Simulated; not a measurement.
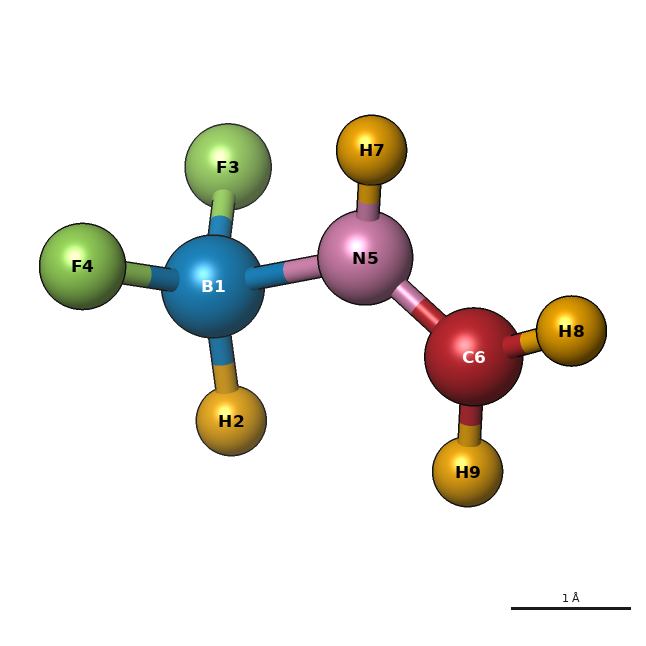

Numbered structure. The computed structure is the end point of a PBE0-D4/def2-TZVP optimisation.

> What is the geometry at B1?

B1 has 4 neighbours (H2 at 1.22, F3 at 1.38, F4 at 1.38, N5 at 1.65 Å); the arrangement is tetrahedral.

> Describe the coordination of atom 5.

N5 has 3 neighbours (B1 at 1.65, C6 at 1.26, H7 at 1.02 Å); the arrangement is trigonal planar.

> Describe the coordination of atom 6.

C6 has 3 neighbours (N5 at 1.26, H8 at 1.09, H9 at 1.09 Å); the arrangement is trigonal planar.

> What is the dihedral angle F3–B1–N5–C6?

121° in size, that is anticlinal.

Timing: the PBE0-D4/def2-TZVP run behind this (9 atoms in its input) took 45 s of wall time on 4 threads (processor not recorded). The program was a development build.
